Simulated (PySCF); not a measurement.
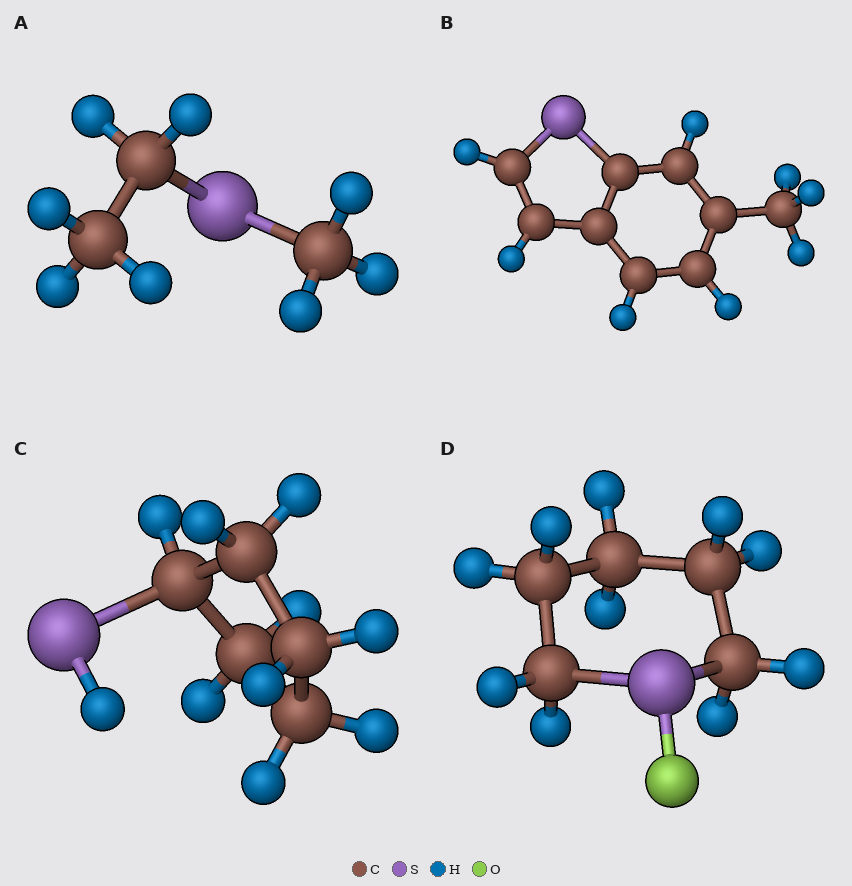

(Drawn from a calculation with PySCF.)

```xyz
16
charge 0, multiplicity 1
S     2.2698    0.7110   -0.4393
C     1.0828   -0.4646    0.3185
C     0.1302    0.2254    1.2873
C    -1.0034    0.7665    0.4062
C    -0.9878   -0.0811   -0.8821
C     0.1544   -1.0917   -0.7145
H     1.3532    1.5085   -0.9777
H     1.7296   -1.1943    0.8067
H    -0.2548   -0.5192    1.9868
H     0.6220    1.0093    1.8615
H    -1.9616    0.6983    0.9187
H    -0.8330    1.8182    0.1731
H    -1.9373   -0.5905   -1.0382
H    -0.8102    0.5505   -1.7534
H     0.6651   -1.3047   -1.6525
H    -0.2266   -2.0326   -0.3125
```

### Which panel shows the molecule in this file?

C. The file holds C5H10S, `SC1CCCC1`.

Cost: 4 timed runs behind this (inputs of 12 to 18 atoms) took 7.1 to 34 s of wall time each, on one thread (processor not recorded).
